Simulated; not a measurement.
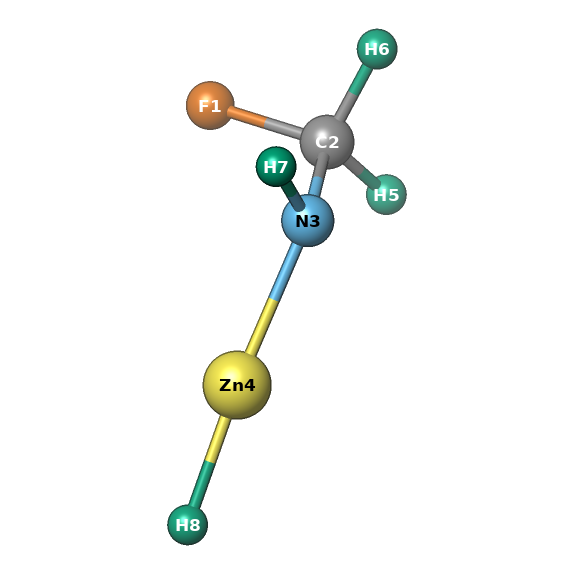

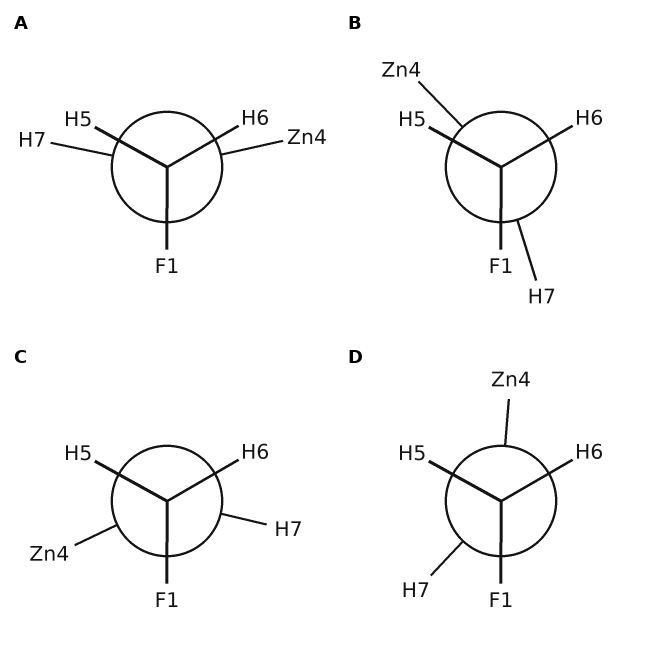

Atoms fade into the background with distance from the viewer. Bonds that would overlap in a projection are set slightly apart. The computed structure is the end point of a PBE-D4/def2-SVP optimisation. No frequency run is at hand to confirm it as a minimum.

Which Newman projection shows the view along C2–N3, with C2 in front?

Answer. C. The torsion angle F1–C2–N3–Zn4 is 64°, synclinal (gauche).

Time and hardware: the calculation behind this (8 atoms in its input) took 11 s of wall time on 4 threads of Intel Xeon Platinum 8581C. The host was shared, and the program was a development build.
